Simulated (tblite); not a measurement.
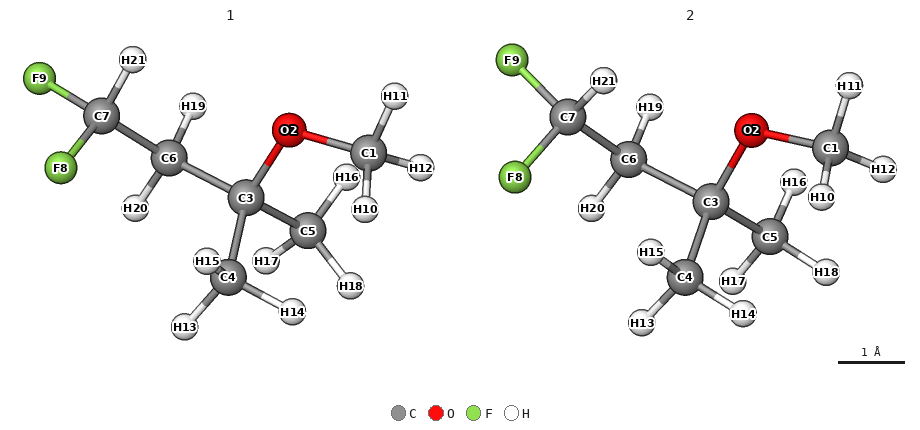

Two geometries of C₆H₁₂F₂O, drawn at one scale. One is the start of a relaxation, the other its converged end. The picture is a ball-and-stick view, seen from a free direction.

All numbers below come from GFN2-xTB geometry optimisation, gas phase in tblite. 

Q: Which geometry has the lower energy?

A: Structure 2 is the relaxed one. H21 moves most after the best rigid fit: 0.50 Å. By element the largest moves are H 0.50 Å, F 0.46 Å, C 0.17 Å, O 0.09 Å. Near-neighbour distances that change, for instance: C3–C6 1.474 → 1.542 Å, C6–C7 1.476 → 1.519 Å, C1–O2 1.365 → 1.407 Å, C1–H10 1.134 → 1.094 Å. Among the angles between lasting bonds that change: C4–C3–C5 104.4° → 109.9°, C4–C3–C6 116.2° → 110.8°, C6–C7–F8 117.1° → 111.9°. Over 91 geometry steps the energy falls by 0.725 eV.

The GFN2-xTB geometry optimisation behind this (21 atoms in its input) needed 0.62 s of wall time on one thread of Arm Neoverse V1, with a peak memory of 0.18 GiB. The host was shared, so the time is rough.
